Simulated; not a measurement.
# Where in k electrons pass: Zr(0001) / one layer of Hf(0001) / Zr(0001)

Electrons pass Zr(0001) / one layer of Hf(0001) / Zr(0001) along the stacking direction (PBE). Each point is one wave vector in the plane, which is kept on the way through; one spin is counted, at −0.02 eV from the Fermi level. The mesh has 18 × 18 points. All parts share one lattice in the plane, so those that would have another are stretched or squeezed there. The atoms stand where they were built, without relaxation. Spin–orbit coupling is left out.

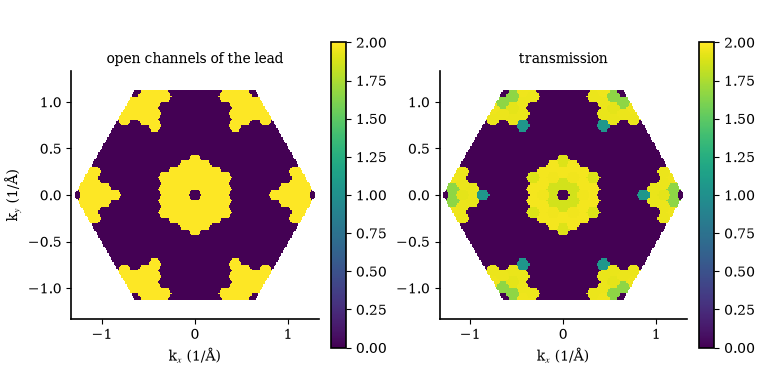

Averaged over the zone the lead offers 0.63 channels a cell and 0.58 passes, 93 %. Over 69 % of the zone the lead has no channel at this energy, so nothing can pass there.

Values given without a source come from calculations.

Measured cost: 67 s on 4 threads of Arm Neoverse V2, shared host (SCF and transmission, PBE, HfZr9, 10 atoms, k-mesh 11×11×2, cutoff 420 eV).
